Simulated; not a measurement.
```xyz
16
Lattice="5.3303 0.0000 0.0000 0.0000 15.3229 0.0000 0.0000 0.0000 5.7670" Properties=species:S:1:pos:R:3 pbc="T T T"
Tl    0.0000    6.2973    1.4417
Tl    2.6651   13.9587    1.4417
Tl    0.0000    9.0256    4.3252
Tl    2.6651    1.3642    4.3252
Sb    0.0000    0.3892    1.4417
Sb    2.6651    8.0507    1.4417
Sb    0.0000   14.9337    4.3252
Sb    2.6651    7.2722    4.3252
Sb    0.0000   11.7283    1.4417
Sb    2.6651    4.0669    1.4417
Sb    0.0000    3.5946    4.3252
Sb    2.6651   11.2560    4.3252
As    0.0000    3.0617    1.4417
As    2.6651   10.7231    1.4417
As    0.0000   12.2612    4.3252
As    2.6651    4.5998    4.3252
```

Space group Cmcm; a cell that goes back to a database of computed crystals (as listed there, or changed since), not necessarily the ambient phase; started from the YSi2Ni-63 prototype, which need not be the ambient phase.

All numbers below come from an electronic-structure code, DFT, r2SCAN+rVV10, plane waves, PAW.

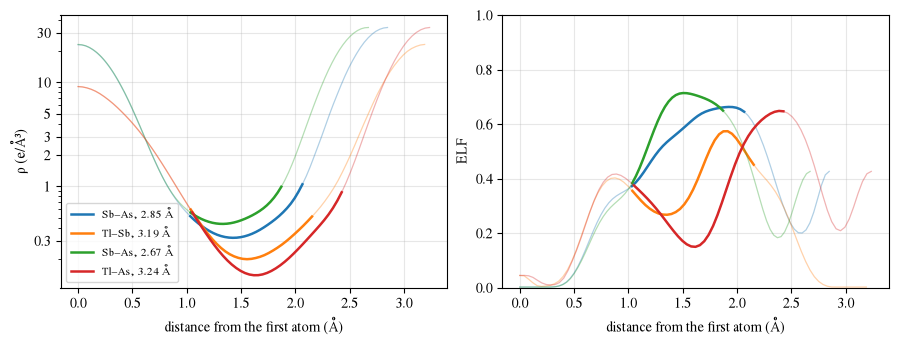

TlSb2As. Valence charge density (pseudo) and ELF along straight lines between neighbouring atoms. Thin, pale parts lie inside the atomic spheres.

Core electrons are frozen (PAW), and the valence fields are smoothed inside the atomic spheres.

Compare the contacts.

Answer. Sb–As (2.85 Å): ρ at the midpoint is about 0.32 e/Å³; the ELF is about 0.55 at the midpoint.
Tl–Sb (3.19 Å): the density is about 0.2 e/Å³ at the midpoint; the ELF is about 0.35 at the midpoint; no shared electron pair shows on this line.
Sb–As (2.67 Å): ρ at the midpoint is about 0.43 e/Å³; the ELF peaks at about 0.70 between the atoms.
Tl–As (3.24 Å): the density is about 0.14 e/Å³ at the midpoint; the ELF is about 0.15 at the midpoint.

Run time: the r2SCAN+rVV10 single point behind this (8 atoms in its input) took 55 s on 4 threads of Arm Neoverse V1, with a peak memory of 2.2 GiB. Command: `dft run input.yaml --threads 4 --pin off --max-ram 4608MiB --backend cpu --events-out ev --progress --plain --runs-dir out`. The host was shared with other jobs. The program was a development build.
